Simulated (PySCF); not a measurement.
# C5H12S (1-pentanethiol) at 4 levels

We compute a comparison of 4 runs (B2PLYP/6-31G*, B3LYP/6-31G*, M06-L/6-31G*, PBE0/6-31G*) of C5H12S (1-pentanethiol). 

The calculation is run with PySCF 2.14.0.

1 further run of the same task is left out (set aside as unsound or not needed).

## (1) The molecule

C5H12S: 18 atoms, total charge 0, spin state singlet. SMILES: `CCCCCS`. Geometry: relaxed at GFN2-xTB. This is one conformer, not always the lowest.

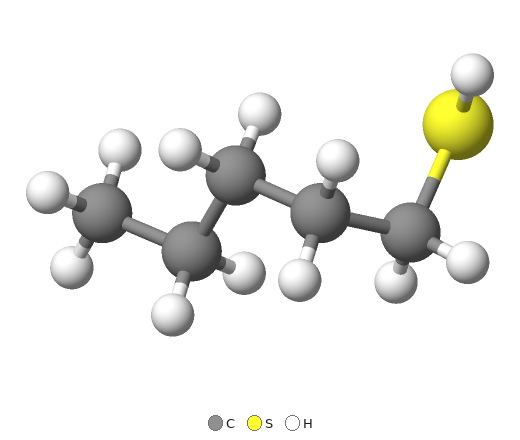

The structure, seen from a chosen angle (carbon grey, sulfur yellow, hydrogen white).

## (2) The energy at B2PLYP/6-31G(d) (spherical functions) (run 1)

input.py

```python
from pyscf import gto, dft, mp

molecule = gto.M(
    atom='''
C       -1.006910       2.392030       0.057550
C       -0.961430       0.876010       0.204400
C        0.469870       0.377240       0.391290
C        0.558550      -1.123290       0.669070
C        0.221880      -1.989600      -0.535890
S        1.362150      -1.733160      -1.940660
H       -0.600800       2.874390       0.944350
H       -0.420770       2.708180      -0.802560
H       -2.030410       2.733030      -0.079940
H       -1.564620       0.576440       1.065390
H       -1.400310       0.420980      -0.685300
H        1.053200       0.610620      -0.502040
H        0.920680       0.911590       1.230780
H        1.571130      -1.365470       1.004310
H       -0.130010      -1.386500       1.476730
H        0.252440      -3.048590      -0.276880
H       -0.763730      -1.754360      -0.933640
H        2.469100      -2.079530      -1.286960
''',
    basis='6-31g*',
    verbose=3,
    max_memory=1860,
    spin=0,
    charge=0,
)

mf = dft.RKS(molecule, xc='0.53*HF + 0.47*B88, 0.73*LYP')
mf.grids.level = 5
mf.conv_tol = 1e-10
mf.kernel()
if not mf.converged:
    mf = mf.newton().run(mf.mo_coeff, mf.mo_occ)

pt = mp.MP2(mf, frozen=10).run()
energy = mf.e_tot + 0.27 * pt.e_corr
print('PT2 part  %.8f' % (0.27 * pt.e_corr))
print('Final energy', energy)
```

Run with:

```bash
$ OMP_NUM_THREADS=1 python input.py
```

The program printed:

```text
converged SCF energy = -595.254427988249
E(RMP2) = -596.19782447438  E_corr = -0.943396486130578
E(SCS-RMP2) = -596.192689082001  E_corr = -0.938261093751619
PT2 part  -0.25471705
Final energy -595.5091450395046
```

It took 43 s on 1 thread of Intel Xeon at 2.70GHz, shared host; peak memory 0.63 GiB.

## (3) The energy at B3LYP/6-31G(d) (spherical functions) (run 2)

run.py

```python
from pyscf import gto, dft

system = gto.M(
    atom=[
    ('C', (-1.006910, 2.392030, 0.057550)),
    ('C', (-0.961430, 0.876010, 0.204400)),
    ('C', (0.469870, 0.377240, 0.391290)),
    ('C', (0.558550, -1.123290, 0.669070)),
    ('C', (0.221880, -1.989600, -0.535890)),
    ('S', (1.362150, -1.733160, -1.940660)),
    ('H', (-0.600800, 2.874390, 0.944350)),
    ('H', (-0.420770, 2.708180, -0.802560)),
    ('H', (-2.030410, 2.733030, -0.079940)),
    ('H', (-1.564620, 0.576440, 1.065390)),
    ('H', (-1.400310, 0.420980, -0.685300)),
    ('H', (1.053200, 0.610620, -0.502040)),
    ('H', (0.920680, 0.911590, 1.230780)),
    ('H', (1.571130, -1.365470, 1.004310)),
    ('H', (-0.130010, -1.386500, 1.476730)),
    ('H', (0.252440, -3.048590, -0.276880)),
    ('H', (-0.763730, -1.754360, -0.933640)),
    ('H', (2.469100, -2.079530, -1.286960)),
],
    spin=0,
    charge=0,
    verbose=3,
    max_memory=1860,
    basis='6-31g*',
)

myscf = dft.RKS(system)
myscf.xc = 'b3lyp'
myscf.conv_tol = 1e-10
myscf.grids.level = 5
myscf.kernel()
if not myscf.converged:
    myscf = myscf.newton().run(myscf.mo_coeff, myscf.mo_occ)

e_final = myscf.e_tot
print('E(%s) = %.9f' % ('B3LYP', e_final))
```

Run with:

```bash
$ OMP_NUM_THREADS=1 python run.py
```

The program printed:

```text
converged SCF energy = -595.944716538638
E(B3LYP) = -595.944716539
```

Run time: 61 s. Hardware: 1 thread of Intel Xeon at 2.70GHz, shared host; peak memory 0.63 GiB.

## (4) The energy at M06-L/6-31G(d) (spherical functions) (run 3)

run.py

```python
# 1-pentanethiol
from pyscf import gto, dft

mol = gto.Mole()
mol.atom = '''
C     -1.902784     4.520282     0.108754
C     -1.816839     1.655419     0.386260
C      0.887926     0.712880     0.739431
C      1.055507    -2.122710     1.264359
C      0.419292    -3.759799    -1.012685
S      2.574090    -3.275198    -3.667316
H     -1.135347     5.431810     1.784563
H     -0.795140     5.117718    -1.516619
H     -3.836919     5.164678    -0.151065
H     -2.956703     1.089314     2.013295
H     -2.646202     0.795537    -1.295029
H      1.990260     1.153905    -0.948718
H      1.739833     1.722655     2.325837
H      2.969005    -2.580364     1.897871
H     -0.245683    -2.620105     2.790615
H      0.477042    -5.761000    -0.523227
H     -1.443241    -3.315260    -1.764324
H      4.665923    -3.929742    -2.432002
'''
mol.unit = 'bohr'
mol.max_memory = 1860
mol.charge = 0
mol.basis = '6-31g*'
mol.spin = 0
mol.verbose = 3
mol.build()

myscf = dft.RKS(mol)
myscf.xc = 'm06-l'
myscf.grids.level = 5
myscf.conv_tol = 1e-10
myscf.kernel()
if not myscf.converged:
    myscf = myscf.newton().run(myscf.mo_coeff, myscf.mo_occ)

e_final = myscf.e_tot
print('Final energy', e_final)
```

Run with:

```bash
$ OMP_NUM_THREADS=1 python run.py
```

The program printed:

```text
converged SCF energy = -595.884578334492
Final energy -595.8845783344921
```

It took 93 s on 1 thread of Intel Xeon at 2.70GHz, shared host; peak memory 0.69 GiB.

## (5) A single-point energy at PBE0/6-31G(d) (spherical functions) (run 4)

calc.py

```python
# 1-pentanethiol
from pyscf import gto, dft

system = gto.M(
    atom='''
C     -1.006910     2.392030     0.057550
C     -0.961430     0.876010     0.204400
C      0.469870     0.377240     0.391290
C      0.558550    -1.123290     0.669070
C      0.221880    -1.989600    -0.535890
S      1.362150    -1.733160    -1.940660
H     -0.600800     2.874390     0.944350
H     -0.420770     2.708180    -0.802560
H     -2.030410     2.733030    -0.079940
H     -1.564620     0.576440     1.065390
H     -1.400310     0.420980    -0.685300
H      1.053200     0.610620    -0.502040
H      0.920680     0.911590     1.230780
H      1.571130    -1.365470     1.004310
H     -0.130010    -1.386500     1.476730
H      0.252440    -3.048590    -0.276880
H     -0.763730    -1.754360    -0.933640
H      2.469100    -2.079530    -1.286960
''',
    verbose=4,
    max_memory=1860,
    basis='6-31g*',
)

calc0 = dft.RKS(system)
calc0.xc = 'pbe0'
calc0.conv_tol = 1e-10
calc0.grids.level = 5
calc0.kernel()
if not calc0.converged:
    calc0 = calc0.newton().run(calc0.mo_coeff, calc0.mo_occ)

energy = calc0.e_tot
print('E = %.10f Eh' % energy)
```

Run with:

```bash
$ OMP_NUM_THREADS=1 python calc.py
```

The program printed:

```text
PySCF version 2.14.0

[... 85 lines left out ...]
converged SCF energy = -595.540263552167
E = -595.5402635522 Eh
```

Run time: 45 s. Hardware: 1 thread of Intel Xeon at 2.70GHz, shared host; peak memory 0.63 GiB.

## (6) The series

| run | level | frozen core orbitals | energy (Eh) | dipole moment (D) | HOMO energy (eV) | LUMO energy (eV) | wall time |
| --- | --- | --- | --- | --- | --- | --- | --- |
| 1 | B2PLYP/6-31G* (spherical functions) | 10 | -595.509145 | 1.78 | -7.67 | 2.53 | 43 s |
| 2 | B3LYP/6-31G* (spherical functions) | – | -595.944717 | 1.75 | -6.33 | 0.90 | 61 s |
| 3 | M06-L/6-31G* (spherical functions) | – | -595.884578 | 1.77 | -5.64 | 0.40 | 93 s |
| 4 | PBE0/6-31G* (spherical functions) | – | -595.540264 | 1.82 | -6.61 | 1.13 | 45 s |

## (7) What came out

| quantity | value |
| --- | --- |
| run 4: total energy | -595.54026 Eh |
| run 4: dipole moment | 1.82 D |
| run 4: HOMO energy | -6.61 eV |
| run 4: LUMO energy | 1.13 eV |
| run 4: HOMO–LUMO gap | 7.74 eV |

What this shows: The dipole moment (its size) runs from 1.75 D (B3LYP/6-31G*) to 1.82 D (PBE0/6-31G*). The HOMO–LUMO gap runs from 6.04 eV (M06-L/6-31G*) to 10.20 eV (B2PLYP/6-31G*). A double hybrid's value is that of its SCF part. Totals of different functionals can't be ranked against each other. All runs together took 4 min, the longest 93 s.
